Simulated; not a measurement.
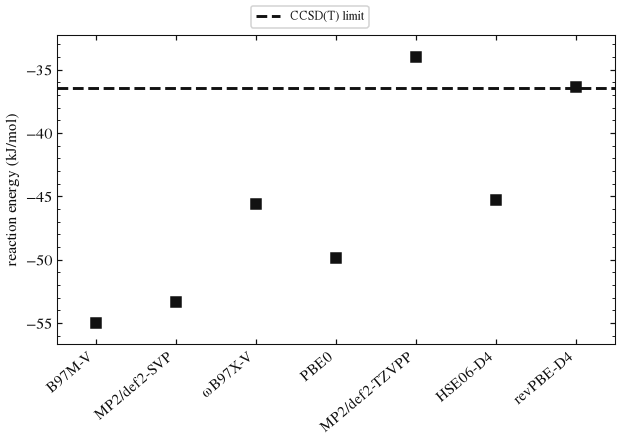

Electronic reaction energy of CH₆NSb ([CH3][SbH][NH2]) + H₂ ([H][H]) → SbNH₄ ([NH2][SbH2]) + CH₄ (C) (SMILES in brackets) at several levels (functionals in def2-TZVPP unless a basis is named), isolated molecules at PBE0-D4 triple-zeta geometries, minima by their frequencies, no zero-point or thermal terms. The line is frozen-core CCSD(T) at the basis limit (MP2 extrapolated from triple and quadruple zeta, plus CCSD(T) less MP2 in a smaller set). No dispersion term is added to PBE0. The distance of MP2/def2-SVP and MP2/def2-TZVPP to the limit includes basis error. Core potentials past Kr. The limit lies 5.7 kJ/mol from CCSD(T)/def2-TZVPP, so the line itself is uncertain by a part of that.

Q: Which level comes closest to the line (CCSD(T) limit), and which misses most?

A: Closest revPBE-D4 (−36.3 kJ/mol), against −36.5 kJ/mol; farthest B97M-V (−55.0 kJ/mol).

Q: Give the values.

A:
```
         level  kJ/mol  less CCSD(T) limit
        B97M-V   −55.0               −18.5
  MP2/def2-SVP   −53.3               −16.9
       ωB97X-V   −45.6                −9.2
          PBE0   −49.8               −13.4
MP2/def2-TZVPP   −34.0                 2.5
      HSE06-D4   −45.3                −8.8
     revPBE-D4   −36.3                 0.1
 CCSD(T) limit   −36.5                 0.0
```

Known limits of this run: outer-core shells are correlated without core-valence functions, which makes the correlated values less sure; spin-orbit coupling is left out, and with Sb it can shift these values.
